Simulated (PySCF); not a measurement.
## Electronic structure of C5H8OSi in real space

```xyz
15

C     3.3763   -0.9641   -0.0688
C     2.1659   -0.9785   -0.1971
Si    0.3382   -1.0105   -0.3630
C    -0.5468   -0.2377    1.1122
C    -1.5611    0.6703    0.3989
C    -0.9079    1.1744   -0.8902
O    -0.2090    0.1019   -1.4946
H     4.4464   -0.9479    0.0417
H    -0.0644   -2.3865   -0.7596
H     0.1833    0.3543    1.6894
H    -1.0181   -0.9481    1.8062
H    -2.4594    0.0862    0.1363
H    -1.8949    1.5102    1.0294
H    -0.2073    2.0029   -0.6689
H    -1.6546    1.5562   -1.6046
```

Geometry: PBE0-D3(BJ)/def2-SVP.

Theory: PBE0/pcSseg-1, SCF density, gas phase, non-relativistic (PySCF).

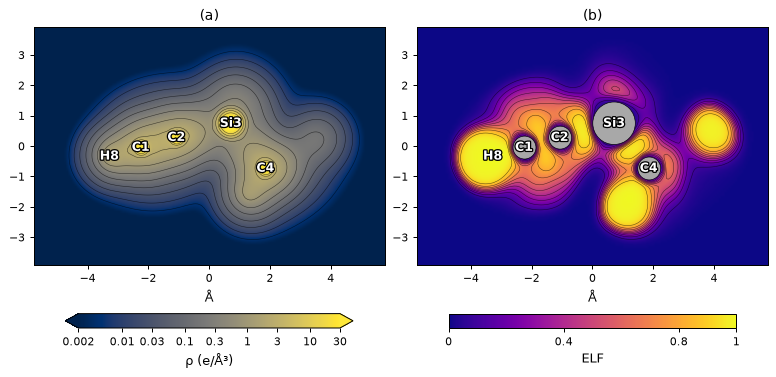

Figure 1. (a) electron density; (b) ELF on the plane of atoms C2, Si3 and C4. Grey discs cover the atomic cores in the ELF map.

Interpret the plot.

Answer. Atoms in the plane: C, Si and H.
C–C (1.22 Å): the density is about 2.7 e/Å³ at the midpoint; the ELF peaks at about 0.85 between the atoms: a short, multiple covalent bond.
C–Si (1.84 Å): ρ is about 0.96 e/Å³ halfway; the ELF peaks at about 0.95 between the atoms: a covalent bond.
C–H (1.08 Å): the density is about 2.1 e/Å³ at the midpoint; the ELF climbs to about 1 towards the hydrogen, as it does in any bond to H: an ordinary covalent bond to hydrogen.
C–Si (1.89 Å): the density is about 0.95 e/Å³ at the midpoint; the ELF peaks at about 0.95 between the atoms: a shared electron pair.

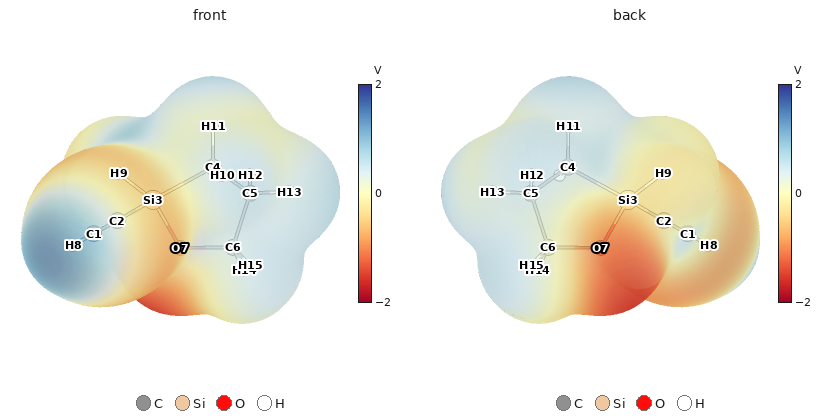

Figure 2. The electrostatic potential painted on the density surface at 0.001 e/bohr³, seen from the front and from behind; the colour scale runs from red (negative) to blue (positive).

Where is the surface potential most negative and most positive?

Answer. The most negative region (about −1.5 V) lies over O7, the most positive (about +1.3 V) over H8. O7 is a likely acceptor of a hydrogen bond.

How polar is the molecule by this calculation?

Answer. Its dipole moment is 1.86 D.

Time and hardware: the PBE0/pcSseg-1 NMR shielding run behind this (15 atoms in its input) took 77 s of wall time on one thread of Intel Xeon at 2.5 GHz, with a peak memory of 0.78 GiB. The host was shared with other jobs.
